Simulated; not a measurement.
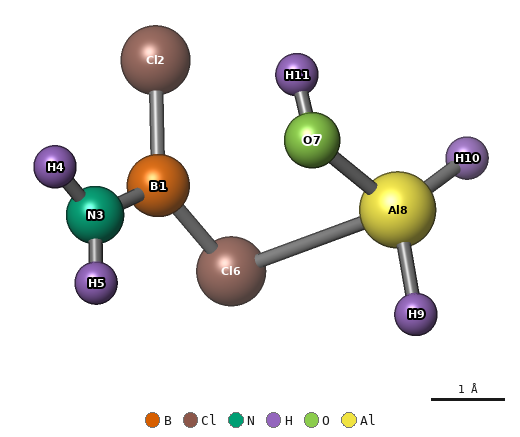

Starting structure of AlBNH5OCl2. The picture is a ball-and-stick view, seen at a tilt.

The run was meant to prepare an end point of a later path (reaction) calculation, from a guessed geometry; whether the relaxed structure still is that end point isn't judged here.

Method: RKS B3LYP-D4/def2-SVP.

The input:
```yaml
crystal:
  periodic: [false, false, false]
  atoms:
    - { symbol: B, position_ang: [0.055543, -0.218565, 0.142183] }
    - { symbol: Cl, position_ang: [0.402451, -0.471324, 1.923332] }
    - { symbol: "N", position_ang: [1.08729, -0.29345, -0.781579] }
    - { symbol: H, position_ang: [2.062783, -0.321934, -0.493674] }
    - { symbol: H, position_ang: [0.939293, -0.126218, -1.770916] }
    - { symbol: Cl, position_ang: [-1.670684, -0.12963, -0.376977] }
    - { symbol: O, position_ang: [-0.040859, 2.346012, 0.627925] }
    - { symbol: Al, position_ang: [-1.738614, 2.62602, 0.32305] }
    - { symbol: H, position_ang: [-2.111263, 3.053903, -1.146749] }
    - { symbol: H, position_ang: [-2.74052, 2.749483, 1.569327] }
    - { symbol: H, position_ang: [0.257281, 2.066103, 1.520877] }
basis:
  gaussian: { orbitals: def2-SVP }
hamiltonian:
  xc: b3lyp
  dispersion: d4
relax:
  f_tol: 0.03
  max_steps: 50
output:
  orbitals: {}
```

Run as
```bash
dft run input.yaml --threads 4 --pin off --max-ram 5120MiB --backend cpu --events-out ev --progress --plain --runs-dir out
```

**Where does the relaxation end?**

The energy falls by 8.95 kJ/mol in 8 geometry steps. The largest force component goes from 0.88 to 0.026 eV/Å. The atom that moves furthest after the best rigid fit is H11 (0.29 Å). By element the largest moves are H 0.29 Å, O 0.16 Å, Cl 0.14 Å, Al 0.09 Å, B 0.08 Å, N 0.07 Å. Among the contacts that change: Cl6–Al8 2.844 → 2.703 Å, B1–Cl2 1.832 → 1.766 Å, O7–H11 0.982 → 0.962 Å, Al8–H10 1.604 → 1.584 Å. Bond angles that change, for instance: Cl2–B1–N3 119.9° → 123.1°, N3–B1–Cl6 121.5° → 118.4°, Al8–O7–H11 119.9° → 122.4°. Cost: 24 s on 4 threads of Arm Neoverse V1 (shared host), peak memory 0.32 GiB.

Final geometry:

```xyz
11

B     0.0743   -0.2713    0.2007
Cl    0.4517   -0.5989    1.8949
N     1.0247   -0.2885   -0.7992
H     2.0147   -0.3691   -0.5977
H     0.8040   -0.0648   -1.7626
Cl   -1.6756   -0.0893   -0.2705
O    -0.0189    2.4656    0.7256
Al   -1.6931    2.5562    0.2856
H    -1.9512    3.0393   -1.1960
H    -2.7970    2.5694    1.4220
H     0.2692    2.3318    1.6340
```

After the run, drawn alike:

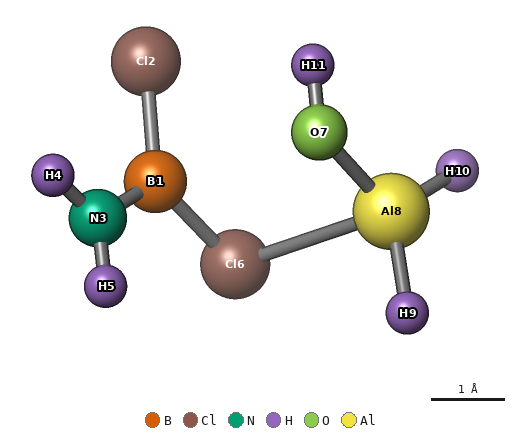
